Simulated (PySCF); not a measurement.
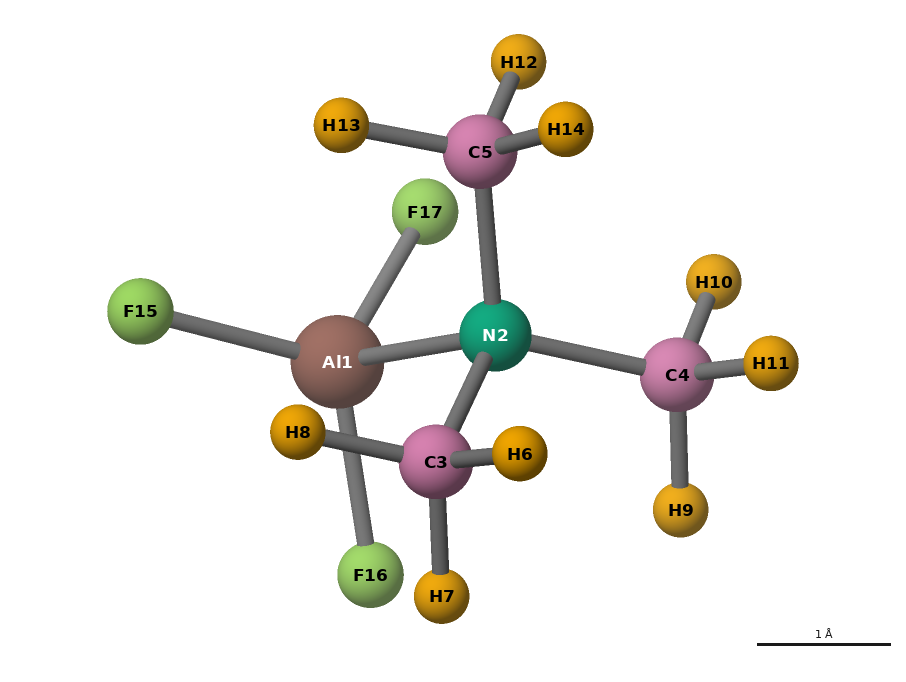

The atoms are numbered. The geometry was computed by an optimisation with PBE0-D3(BJ)/def2-SVP. No frequency run is at hand to confirm it as a minimum.

What are the angles N2–Al1–F15, N2–Al1–F16, N2–Al1–F17, F15–Al1–F16, F15–Al1–F17, F16–Al1–F17, Al1–N2–C3, C3–N2–C4, N2–C3–H8, N2–C4–H9, N2–C3–H7, N2–C3–H6?

| angle | degrees |
| --- | --- |
| N2–Al1–F15 | 101.3 |
| N2–Al1–F16 | 101.1 |
| N2–Al1–F17 | 100.7 |
| F15–Al1–F16 | 116.4 |
| F15–Al1–F17 | 116.2 |
| F16–Al1–F17 | 116.6 |
| Al1–N2–C3 | 107.7 |
| C3–N2–C4 | 111.2 |
| N2–C3–H8 | 108.9 |
| N2–C4–H9 | 108.8 |
| N2–C3–H7 | 108.8 |
| N2–C3–H6 | 110.8 |

The PBE0-D3(BJ)/def2-SVP geometry optimisation behind this (17 atoms in its input) took 4.8 min (wall time) on one thread of Intel Xeon at 2.7 GHz, with a peak memory of 0.67 GiB. The host was shared, so the time is rough.
